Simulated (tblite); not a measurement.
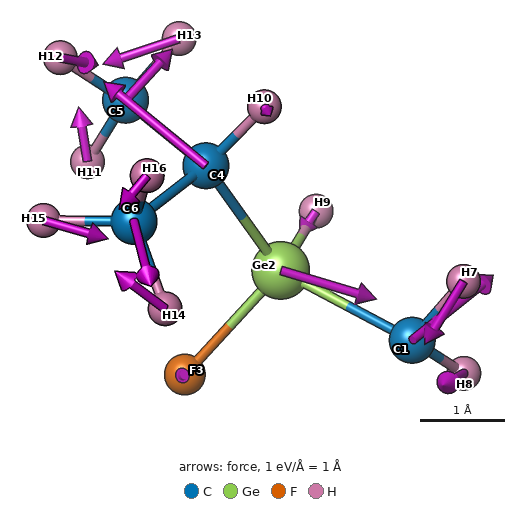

Starting geometry of C4H10FGe (multiplicity 2) with the computed forces as purple arrows. Style: ball-and-stick. Shown from a free direction.

Theory: tblite 0.8.0, GFN2-xTB geometry optimisation, gas phase. 

### Is this structure relaxed? If not, where do the atoms go?

It isn't relaxed: the largest force vector, on C1, is 1.65 eV/Å. The final displacements follow the starting forces only in part (cosine between the two patterns 0.33). After 157 geometry steps the energy has fallen by 81.2 kJ/mol. The atom that moves furthest after the best rigid fit is H8 (1.36 Å). By element the largest moves are H 1.36 Å, F 0.51 Å, Ge 0.33 Å, C 0.20 Å. Near-neighbour distances that change, for instance: Ge2–C4 1.930 → 2.035 Å, C1–Ge2 1.942 → 1.901 Å, C1–H8 1.115 → 1.075 Å, Ge2–H9 1.555 → 1.519 Å. Bond angles that change, for instance: Ge2–C1–H8 107.1° → 120.9°, Ge2–C1–H7 113.1° → 122.2°, H7–C1–H8 109.2° → 116.0°. Among other motions, groups turn about C4–C6 by about 45°. The run took 0.76 s on 1 thread of Arm Neoverse V2, on a shared host.
